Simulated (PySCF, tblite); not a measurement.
# C₄H₁₂GeN₂: geometry, infrared bands and NMR shifts

Aim: predict the infrared bands and NMR shifts of C₄H₁₂GeN₂ (`[GeH3][NH]N1CCCC1`).

The runs use tblite 0.8.0 and PySCF 2.14.0, with density-fitted response routines of our own; the level of theory stands in each step. All values are computed, except where a source is named. Atoms are numbered from 0 throughout.

**1. Starting geometry**

19 atoms, charge 0, multiplicity 1; geometry from: force field or distance geometry start.

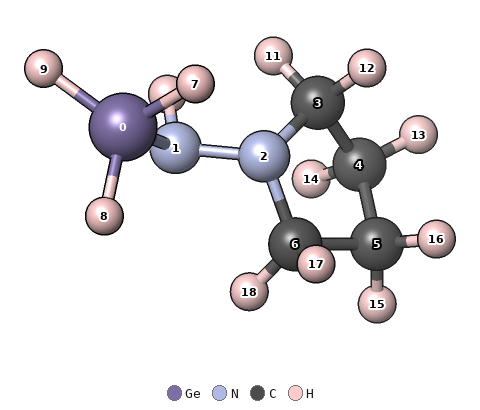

The starting geometry (germanium purple, nitrogen light blue, carbon dark grey, hydrogen pink), atoms numbered; sticks join atoms by distance.

**2. Relaxing the molecule with GFN2-xTB**

What the job is given:

```
{"job": {"kind": "relax", "xc": "GFN2-xTB", "basis": "xTB"}, "charge": 0, "multiplicity": 1}
Ge     2.917300    -0.000300    -0.292500
N      1.184900    -0.003400    -1.051600
N      0.322500    -0.117400     0.039200
C     -0.653700    -1.161200    -0.125900
C     -1.939600    -0.446800    -0.403000
C     -1.854200     0.769600     0.487000
C     -0.373100     1.101700     0.356900
H      2.777100    -0.787600     1.045100
H      3.243200     1.449300     0.084900
H      3.918700    -0.653300    -1.241900
H      1.044100    -0.843800    -1.672400
H     -0.318800    -1.776600    -0.995200
H     -0.695300    -1.772500     0.820800
H     -2.766500    -1.113000    -0.151100
H     -1.951000    -0.162700    -1.492300
H     -2.440900     1.613500     0.074300
H     -2.138500     0.571000     1.533800
H     -0.034100     1.427400     1.351900
H     -0.251800     1.915100    -0.360400
```

On the command line:

```bash
OMP_NUM_THREADS=1 python probes_run.py task.json out
```

One launch serves the whole session: the jobs run in the order shown.

What it wrote:

```text
step      E/eV     max force
  0    -609.81196    2.374
  1    -610.00124    0.735
  2    -610.07989    0.638
  3    -610.15103    0.683
  4    -610.18154    0.556
  5    -610.20574    0.309
  6    -610.22057    0.334
  7    -610.23884    0.299
  8    -610.25364    0.272
  9    -610.26379    0.207
 10    -610.27172    0.207
 11    -610.28084    0.220
 12    -610.29108    0.284
 13    -610.30051    0.253
 14    -610.30747    0.171
 15    -610.31225    0.154
 16    -610.31628    0.145
 17    -610.32049    0.160
 18    -610.32531    0.169
 19    -610.33185    0.257
 20    -610.34121    0.369
 21    -610.35041    0.298
 22    -610.21378    2.472
 23    -610.36504    0.230
 24    -610.37256    0.216
 25    -610.35833    1.633
 26    -610.40052    0.269
 27    -610.41258    0.232
 28    -610.38430    1.594
 29    -610.43015    0.240
 30    -610.43735    0.259
 31    -610.44981    0.552
 32    -610.45668    0.201
 33    -610.46192    0.126
 34    -610.46512    0.117
 35    -610.46737    0.089
 36    -610.46915    0.113
 37    -610.47082    0.149
 38    -610.47199    0.115
 39    -610.47273    0.063
 40    -610.47322    0.045
 41    -610.47365    0.069
 42    -610.47404    0.079
 43    -610.47434    0.058
 44    -610.47459    0.031
 45    -610.47484    0.035
 46    -610.47511    0.059
 47    -610.47534    0.059
 48    -610.47552    0.037
 49    -610.47565    0.026
 50    -610.47582    0.033
 51    -610.47601    0.045
 52    -610.47620    0.036
 53    -610.47637    0.037
 54    -610.47656    0.038
 55    -610.47682    0.061
 56    -610.47713    0.072
 57    -610.47739    0.052
 58    -610.47757    0.030
 59    -610.47775    0.037
 60    -610.47799    0.041
 61    -610.47830    0.051
 62    -610.47858    0.041
 63    -610.47877    0.029
 64    -610.47890    0.028
 65    -610.47901    0.026
 66    -610.47912    0.024
 67    -610.47921    0.020
 68    -610.47928    0.031
 69    -610.47935    0.036
 70    -610.47943    0.031
 71    -610.47953    0.025
 72    -610.47964    0.024
 73    -610.47978    0.028
 74    -610.47994    0.035
 75    -610.48013    0.033
 76    -610.48037    0.048
 77    -610.48069    0.053
 78    -610.48110    0.060
 79    -610.48155    0.050
 80    -610.48194    0.038
 81    -610.48225    0.037
 82    -610.48252    0.044
 83    -610.48274    0.045
 84    -610.48289    0.028
 85    -610.48298    0.023
 86    -610.48306    0.022
 87    -610.48314    0.026
 88    -610.48322    0.023
 89    -610.48330    0.019
 90    -610.48336    0.017
 91    -610.48342    0.017
 92    -610.48346    0.018
 93    -610.48350    0.013
 94    -610.48354    0.012
 95    -610.48358    0.017
 96    -610.48363    0.023
 97    -610.48370    0.021
 98    -610.48376    0.018
 99    -610.48381    0.017
100    -610.48387    0.020
101    -610.48397    0.031
102    -610.48416    0.036
103    -610.48448    0.046
104    -610.48497    0.050
105    -610.48552    0.059
106    -610.48614    0.069
107    -610.48722    0.095
108    -610.48791    0.084
109    -610.48811    0.167
110    -610.48951    0.064
111    -610.49024    0.063
112    -610.49263    0.121
113    -610.49363    0.060
114    -610.49470    0.067
115    -610.49511    0.058
116    -610.49548    0.056
117    -610.49589    0.062
118    -610.49630    0.079
119    -610.49687    0.069
120    -610.49732    0.080
121    -610.49762    0.059
122    -610.49804    0.036
123    -610.49822    0.029
124    -610.49840    0.039
125    -610.49861    0.045
126    -610.49888    0.043
127    -610.49914    0.035
128    -610.49937    0.028
129    -610.49955    0.038
130    -610.49962    0.051
131    -610.49985    0.027
132    -610.50000    0.023
133    -610.50017    0.018
134    -610.50025    0.022
135    -610.50035    0.020
136    -610.50044    0.018
137    -610.50053    0.016
138    -610.50060    0.017
139    -610.50064    0.016
140    -610.50068    0.017
141    -610.50073    0.017
142    -610.50081    0.022
143    -610.50093    0.024
144    -610.50106    0.028
145    -610.50121    0.031
146    -610.50136    0.026
147    -610.50155    0.032
148    -610.50181    0.039
149    -610.50210    0.059
150    -610.50160    0.133
151    -610.50262    0.046
152    -610.50291    0.036
153    -610.50324    0.129
154    -610.50390    0.031
155    -610.50411    0.025
156    -610.50421    0.082
157    -610.50442    0.025
158    -610.50449    0.027
159    -610.50464    0.029
160    -610.50470    0.021
161    -610.50479    0.012
162    -610.50484    0.012
163    -610.50488    0.012
164    -610.50490    0.013
165    -610.50492    0.011
166    -610.50494    0.013
167    -610.50497    0.014
168    -610.50500    0.014
169    -610.50505    0.013
170    -610.50509    0.015
171    -610.50514    0.015
172    -610.50519    0.013
173    -610.50523    0.012
174    -610.50512    0.056
175    -610.50527    0.008
```

The steps of the relaxation: (not every step is listed)

| step | energy from step 0 (eV) | largest force (eV/Å) |
| --- | --- | --- |
| 0 | 0.0000 | 2.3736 |
| 1 | -0.1893 | 0.7347 |
| 2 | -0.2679 | 0.6379 |
| 3 | -0.3391 | 0.6833 |
| 4 | -0.3696 | 0.5559 |
| 5 | -0.3938 | 0.3089 |
| 6 | -0.4086 | 0.3341 |
| 7 | -0.4269 | 0.2990 |
| 8 | -0.4417 | 0.2723 |
| 24 | -0.5606 | 0.2161 |
| 40 | -0.6613 | 0.0446 |
| 56 | -0.6652 | 0.0724 |
| 72 | -0.6677 | 0.0244 |
| 88 | -0.6713 | 0.0231 |
| 104 | -0.6730 | 0.0498 |
| 120 | -0.6854 | 0.0804 |
| 136 | -0.6885 | 0.0181 |
| 152 | -0.6910 | 0.0356 |
| 168 | -0.6930 | 0.0142 |
| 170 | -0.6931 | 0.0150 |
| 171 | -0.6932 | 0.0148 |
| 172 | -0.6932 | 0.0132 |
| 173 | -0.6933 | 0.0124 |
| 174 | -0.6932 | 0.0565 |
| 175 | -0.6933 | 0.0084 |

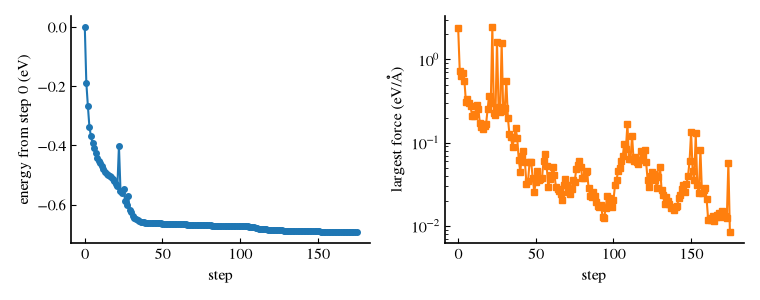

Energy and largest force along the relaxation.

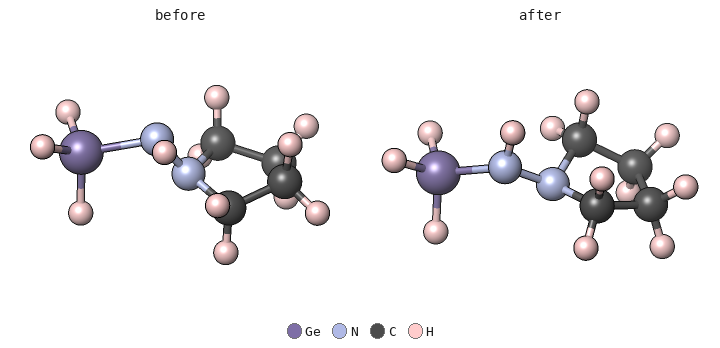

The geometry before (left) and after (right).

Distances of close pairs at the start and the end, largest changes first:

```
  bond  before (Å)  after (Å)  change (Å)
Ge0–N1       1.891      1.811      -0.080
Ge0–H7       1.558      1.487      -0.072
C3–H12       1.128      1.090      -0.037
C4–H14       1.126      1.089      -0.036
 C3–C4       1.497      1.533      +0.036
Ge0–H9       1.527      1.494      -0.033
N1–H10       1.054      1.023      -0.032
 C4–C5       1.510      1.540      +0.031
```

The end geometry stands in the next job.

**3. Harmonic vibrations with GFN2-xTB**

What the job is given:

```
{"job": {"kind": "ir", "xc": "GFN2-xTB", "basis": "xTB"}, "charge": 0, "multiplicity": 1}
Ge     2.954156    -0.045419     0.172555
N      1.441570    -0.414824    -0.752353
N      0.235885    -0.261023    -0.045681
C     -0.803357    -1.163307    -0.525684
C     -2.113026    -0.576868     0.014514
C     -1.743700     0.847186     0.470544
C     -0.354572     1.066199    -0.115948
H      2.867660    -0.863556     1.410689
H      3.155175     1.401973     0.550563
H      4.081314    -0.461194    -0.715302
H      1.364405    -0.113430    -1.726553
H     -0.810631    -1.188744    -1.628511
H     -0.600353    -2.171472    -0.163547
H     -2.493419    -1.164412     0.847658
H     -2.876481    -0.560567    -0.762339
H     -2.456800     1.594026     0.125934
H     -1.691239     0.892514     1.557208
H      0.253127     1.772062     0.455248
H     -0.419518     1.420106    -1.161292
```

What it wrote:

```text
mode    cm-1     km/mol
  1      26.6      0.07
  2      69.1      0.58
  3      93.6      0.20
  4     118.6      0.42
  5     183.5      3.03
  6     320.9     10.06
  7     381.9      8.67
  8     466.8     20.70
  9     549.5     53.38
 10     564.4    165.82
 11     608.4     41.48
 12     637.9     25.93
 13     721.5    173.14
 14     768.0    185.22
 15     802.7      5.13
 16     818.9    202.28
 17     857.3     98.62
 18     862.5     18.05
 19     923.2     25.32
 20     964.6      2.79
 21     998.8      0.31
 22    1025.5      0.24
 23    1088.3      2.81
 24    1112.0      2.10
 25    1135.7     13.02
 26    1150.9      5.55
 27    1182.8      2.97
 28    1192.8      1.89
 29    1210.8      2.55
 30    1226.5      2.52
 31    1293.3      4.13
 32    1296.0      0.46
 33    1307.1      5.63
 34    1323.2      0.80
 35    1345.4     28.48
 36    1473.2      1.27
 37    1485.4      0.92
 38    1489.2      2.31
 39    1504.9      0.27
 40    1908.6    318.17
 41    2035.7    377.61
 42    2112.9    404.49
 43    2796.8     78.46
 44    2826.5     96.63
 45    2961.3     51.18
 46    2989.0     27.79
 47    2994.4      4.87
 48    3010.8     75.59
 49    3013.6     39.52
 50    3021.8     45.02
 51    3182.5     42.11
```

The strongest bands and the atoms that carry them (share of the mass-weighted mode):

| cm⁻¹ | km/mol | atoms |
| --- | --- | --- |
| 564 | 165.8 | N1 34 %, H10 31 %, H8 10 % |
| 722 | 173.1 | N1 38 %, H10 23 %, H9 12 %, Ge0 10 % |
| 768 | 185.2 | H7 43 %, H9 33 % |
| 819 | 202.3 | H9 43 %, H7 27 %, H8 26 % |
| 857 | 98.6 | H8 41 %, H7 25 %, H9 16 % |
| 1909 | 318.2 | H8 93 % |
| 2036 | 377.6 | H9 79 %, H7 15 % |
| 2113 | 404.5 | H7 82 %, H9 16 % |

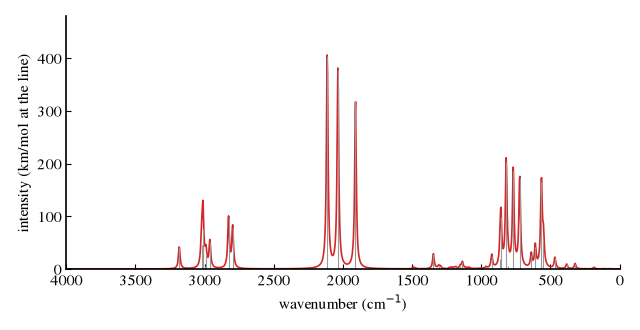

The infrared spectrum from these modes, unscaled. Lines are broadened to a width of 14 cm⁻¹ (Lorentzian).

**4. Shielding tensors: PBE0/pcSseg-1**

Same as in step 3 but for these lines:

```diff
@@ -1,2 +1,2 @@
-{"job": {"kind": "ir", "xc": "GFN2-xTB", "basis": "xTB"}, "charge": 0, "multiplicity": 1}
+{"job": {"kind": "nmr", "xc": "PBE0", "basis": "pcSseg-1"}, "charge": 0, "multiplicity": 1}
 Ge     2.954156    -0.045419     0.172555
```

With the program's defaults for keys left out, this is: GIAO PBE0/pcSseg-1 NMR shielding, non-relativistic, gas phase.

What it wrote:

```text
coarse grid: 68040 points
cycle   1  E = -2345.2034083923  dE =  1.482e-01  |g| = 9.000e-01  |ddm| = 3.961e+00
cycle   2  E = -2345.1830946022  dE =  2.031e-02  |g| = 9.059e-01  |ddm| = 1.004e+00
cycle   3  E = -2345.2709792503  dE = -8.788e-02  |g| = 1.172e-01  |ddm| = 6.165e-01
cycle   4  E = -2345.2731294762  dE = -2.150e-03  |g| = 5.116e-02  |ddm| = 1.310e-01
cycle   5  E = -2345.2736514602  dE = -5.220e-04  |g| = 8.922e-03  |ddm| = 5.145e-02
cycle   6  E = -2345.2736680896  dE = -1.663e-05  |g| = 2.047e-03  |ddm| = 1.043e-02
cycle   7  E = -2345.2736689513  dE = -8.616e-07  |g| = 5.808e-04  |ddm| = 2.148e-03
final grid: 144320 points
cycle   8  E = -2345.2736802407  dE = -5.696e-08  |g| = 6.873e-04  |ddm| = 2.148e-03
cycle   9  E = -2345.2736801631  dE =  7.760e-08  |g| = 9.212e-04  |ddm| = 1.386e-03
cycle  10  E = -2345.2736803441  dE = -1.810e-07  |g| = 8.290e-05  |ddm| = 7.948e-04
cycle  11  E = -2345.2736803454  dE = -1.311e-09  |g| = 1.358e-05  |ddm| = 6.784e-05
cycle  12  E = -2345.2736803455  dE = -3.774e-11  |g| = 2.740e-06  |ddm| = 1.296e-05
converged SCF energy = -2345.2736803455

GIAO shielding tensors (ppm)
atom      isotropic    diamagn.    paramagn.     s11        s22        s33       span
  0 Ge    1478.869    2755.033   -1276.164   1341.237   1435.315   1660.055    318.819
  1 N      184.810     322.192    -137.382    118.249    152.034    284.148    165.899
  2 N      158.915     320.231    -161.316     92.743    144.547    239.456    146.713
  3 C      126.072     244.958    -118.886     90.064    116.828    171.325     81.260
  4 C      162.996     250.507     -87.510    136.595    175.072    177.322     40.727
  5 C      160.844     248.610     -87.766    135.633    170.546    176.353     40.719
  6 C      124.585     248.358    -123.773     90.956    116.755    166.044     75.088
  7 H       27.424      29.215      -1.791     20.531     23.445     38.295     17.764
  8 H       26.995      28.823      -1.828     19.611     23.092     38.283     18.672
  9 H       27.512      28.271      -0.759     20.622     22.593     39.321     18.699
 10 H       30.939      33.609      -2.670     22.679     31.692     38.447     15.768
 11 H       29.792      31.403      -1.611     25.048     30.023     34.306      9.259
 12 H       28.332      30.506      -2.175     24.122     26.945     33.927      9.805
 13 H       29.823      29.998      -0.175     25.017     27.261     37.191     12.174
 14 H       30.054      29.836       0.218     25.546     27.563     37.052     11.506
 15 H       30.028      29.724       0.304     25.578     27.266     37.241     11.664
 16 H       29.754      30.844      -1.090     25.010     27.542     36.711     11.702
 17 H       28.399      32.218      -3.819     23.745     28.483     32.969      9.225
 18 H       30.035      32.443      -2.407     25.919     29.941     34.245      8.326
```

Run time: 48 s. Hardware: 1 thread of Intel Xeon Platinum 8488C, shared host; peak memory 0.86 GiB.

The references, computed at this level on geometries of the same kind, shield at (ppm): 1H TMS 31.72, 13C TMS 186.9, 15N NH3 267.7, 73Ge GeMe4 1331. Their shielding less the atom's gives the shift. The references are single molecules in the gas phase, so shifts against H2O, NH3, PH3, H3PO4 or CFCl3 are not on the usual liquid scales and can be off by tens of ppm. Atoms listed in one row are averaged.

```csv
atoms,environment,σ (ppm),δ (ppm)
"C3, C6",sp3 CH2 bonded to N,125.3,61.6
"C4, C5",sp3 CH2 in a ring,161.9,25.0
"H7, H8, H9",hydrogen on a germanium bonded to N,27.31,4.41
"H11, H12, H17, H18",hydrogen on an sp3 CH2 bonded to N,29.14,2.58
"H13, H14, H15, H16",hydrogen on an sp3 CH2 in a ring,29.91,1.80
H10,"hydrogen on a nitrogen bonded to Ge, N",30.94,0.78
Ge0,"germanium bonded to N, 3 H",1479,-148
N2,"nitrogen bonded to 2 C, N, in a 5-membered ring",158.9,108.8
N1,"nitrogen bonded to Ge, N, H",184.8,82.9
```

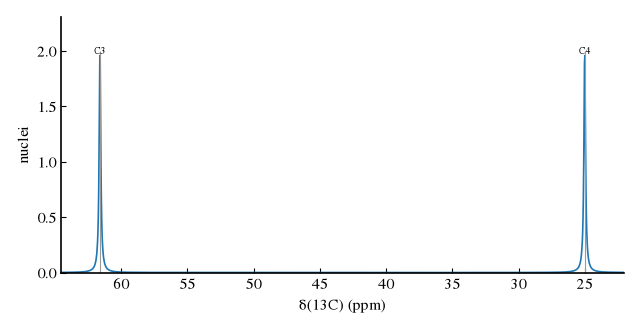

13C lines at the computed shifts, without couplings. Lines are broadened to a width of 0.15 ppm (Lorentzian).

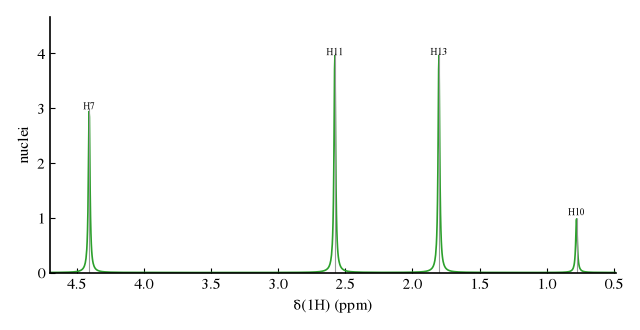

1H lines at the computed shifts, without couplings. Lines are broadened to a width of 0.01 ppm (Lorentzian).

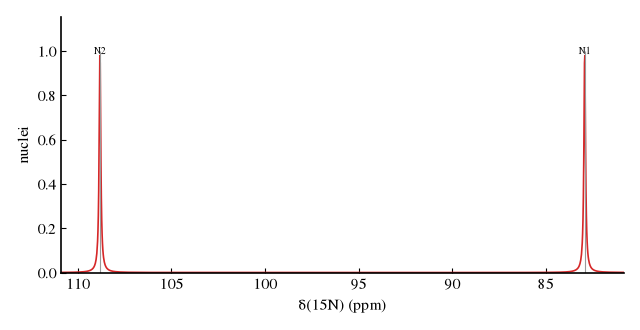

15N lines at the computed shifts, without couplings. Lines are broadened to a width of 0.10 ppm (Lorentzian).

The run also stored atomic charges by several schemes (e):

| atoms | Mulliken | IAO | Hirshfeld | ESP fit |
| --- | --- | --- | --- | --- |
| Ge0 | 0.48 | 0.64 | 0.34 | 0.40 |
| N1 | -0.55 | -0.55 | -0.21 | -0.63 |
| N2 | -0.46 | -0.17 | -0.06 | -0.06 |
| C3, C6 | 0.02 | -0.15 | -0.04 | -0.07 |
| C4, C5 | -0.24 | -0.27 | -0.07 | -0.09 |

Mulliken charges:

Ge0 0.48; N1 -0.55; N2 -0.46; C3 0.05; C4 -0.26; C5 -0.21; C6 -0.01; H7 -0.03; H8 -0.05; H9 -0.03; H10 0.17; H11 0.08; H12 0.12; H13 0.13; H14 0.12; H15 0.12; H16 0.12; H17 0.13; H18 0.08

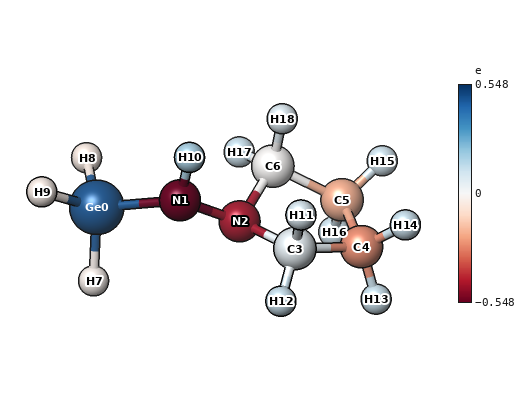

Mulliken charges, as colours on the atoms.

Mayer bond orders: Ge0–N1 0.86, N1–N2 0.96, N2–C3 0.93, C3–C4 1.03, C4–C5 1.03, C5–C6 1.04, C6–N2 0.92.

Ring of atoms N2, C3, C4, C5, C6: NICS(0) -8.0, NICS(1) -4.1, NICS(1)zz -3.2 ppm (means of both faces).

The fields below are evaluated on a grid from the run's orbitals.

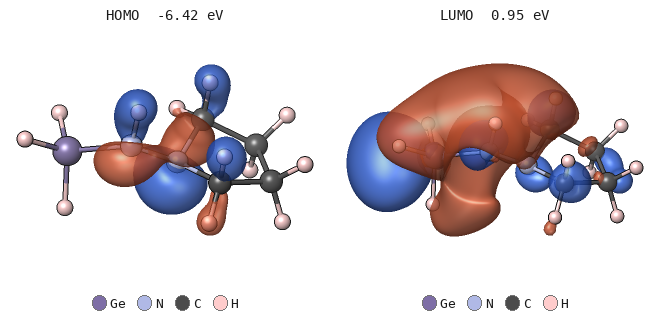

Frontier orbitals at PBE0/pcSseg-1; each surface holds 70 % of the orbital's density, blue and red mark the sign.

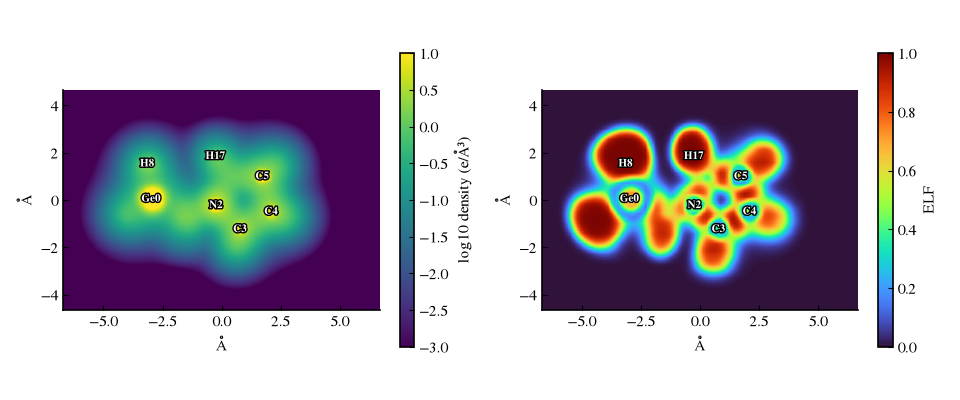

Density (left) and ELF (right) in a plane through or near 7 of the atoms.

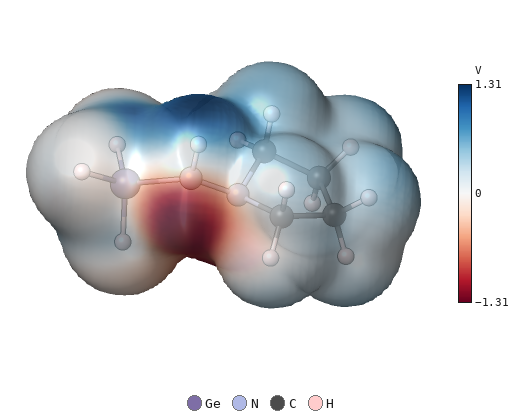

The potential that a unit positive charge feels on the 0.002 e/bohr³ surface, from -1.31 V near N2 to 1.11 V near H10.

**5. Results**

```
                                                               quantity                       value
                              strongest single infrared mode (GFN2-xTB)       2113 cm⁻¹, 404 km/mol
                                           zero-point energy (GFN2-xTB)               96.4 kcal/mol
13C shifts against TMS (PBE0/pcSseg-1, means over atoms taken as alike)              61.6, 25.0 ppm
 1H shifts against TMS (PBE0/pcSseg-1, means over atoms taken as alike)  4.41, 2.58, 1.80, 0.78 ppm
                              73Ge shifts against GeMe4 (PBE0/pcSseg-1)                    -148 ppm
                                 15N shifts against NH3 (PBE0/pcSseg-1)             108.8, 82.9 ppm
                                  surface potential, least and greatest          -1.31 V and 1.11 V
```

The optimisation took 175 steps and gained 0.693 eV; among the close pairs (by a distance rule), Ge0–N1 changed most, from 1.891 to 1.811 Å. All 51 modes are real, so the xTB geometry is a minimum. The strongest single mode, at 2113 cm⁻¹, moves mainly H7. GFN2-xTB is a fitted tight-binding method: band positions and strengths are rough. Its intensities can rank the bands wrongly. At PBE0/pcSseg-1: The widest tensor belongs to Ge0: span 319 ppm, with a paramagnetic part of -1276 ppm. Spin-orbit coupling is left out, which matters for shieldings and couplings at and beside the heavy atoms.
